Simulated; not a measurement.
# Formation energy of Ti_B in BN

Ti on a B site (Ti_B) in BN (P6₃mc), in a supercell of 128 atoms. The energies are r²SCAN results of an electronic-structure code. Formation energies are given with chemical potentials of the pure elements. For B that is the B-rich limit. Other conditions shift all charge states alike, by an amount that depends on the compounds of Ti too. Each straight piece belongs to one charge state, whose charge is the slope; dots mark the transition levels.

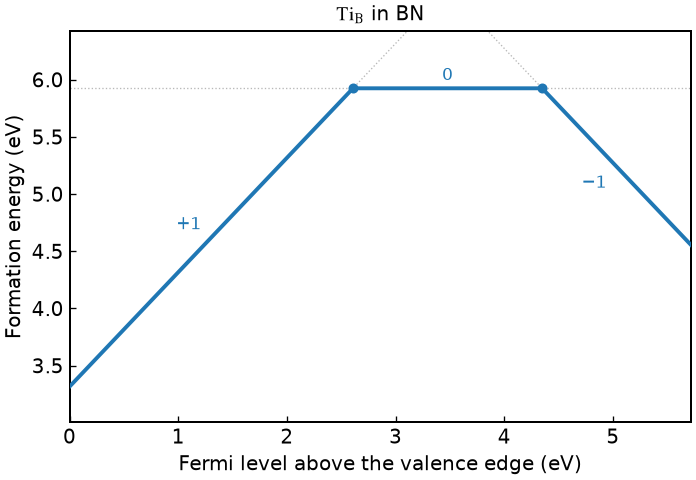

As the Fermi level rises through the gap, the lowest state goes +1 → 0 → −1. The transition levels are ε(+1/0) = 2.61 eV and ε(0/−1) = 4.35 eV above the valence edge.

Charge states from +1 to −1 were run. Charged states carry corrections for the periodic images and the potential's zero, of up to 0.57 eV. The gap is 5.72 eV in r²SCAN, as a rule still less than the measured one. Ti is taken from the pure element. If one of its compounds is more stable under these conditions, the defect costs more, by the same amount in every charge state.

Unless a measurement is named, the values are calculated.

Wall times in the study that this comes from, which may hold more runs than are used here, all on 4 threads of Arm Neoverse V1, shared host:

| run | level | formula | atoms | charge | k-mesh | cutoff | runs | wall time |
| --- | --- | --- | --- | --- | --- | --- | --- | --- |
| relaxation of atoms | r2SCAN | TiB63N64 | 128 | -1 | 1×1×1 | 500 eV | 1 | 7.4 min |
| relaxation of atoms | r2SCAN, spin-polarised | TiB63N64 | 128 | -1 | 1×1×1 | 500 eV | 1 | 11 min |
| relaxation of atoms | r2SCAN, spin-polarised | TiB63N64 | 128 | 0 | 1×1×1 | 500 eV | 1 | 14 min |
| relaxation of atoms | r2SCAN | TiB63N64 | 128 | +1 | 1×1×1 | 500 eV | 1 | 4 min |
| relaxation of atoms | r2SCAN | BN | 16 | 0 | 2×2×2 | 500 eV | 1 | 4.2 s |
| SCF and bands | r2SCAN | BN | 4 | 0 | 12×12×7 | 500 eV | 2 | 5 to 5.3 s each |
| SCF, from a saved state | r2SCAN | TiB63N64 | 128 | -1 | 2×2×2 | 500 eV | 1 | 3.6 min |
| SCF, from a saved state | r2SCAN, spin-polarised | TiB63N64 | 128 | 0 | 2×2×2 | 500 eV | 3 | 7.5 to 35 min each |
| SCF and fields at the nuclei, from a saved state | r2SCAN, spin-polarised | TiB63N64 | 128 | -1 | 2×2×2 | 500 eV | 1 | 8 min |
| SCF and fields at the nuclei, from a saved state | r2SCAN, spin-polarised | TiB63N64 | 128 | 0 | 2×2×2 | 500 eV | 1 | 11 min |
| SCF, from a saved state | r2SCAN | TiB63N64 | 128 | +1 | 2×2×2 | 500 eV | 1 | 3.5 min |
| SCF | r2SCAN | BN | 16 | 0 | 4×4×4 | 500 eV | 1 | 5.9 s |
| place-levels (post-processing) | r2SCAN | TiB63N64 | 128 | 0 | – | – | 1 | 0.7 s |

Each time is that of one step. Some steps read the files of earlier runs, which need not all be listed here.
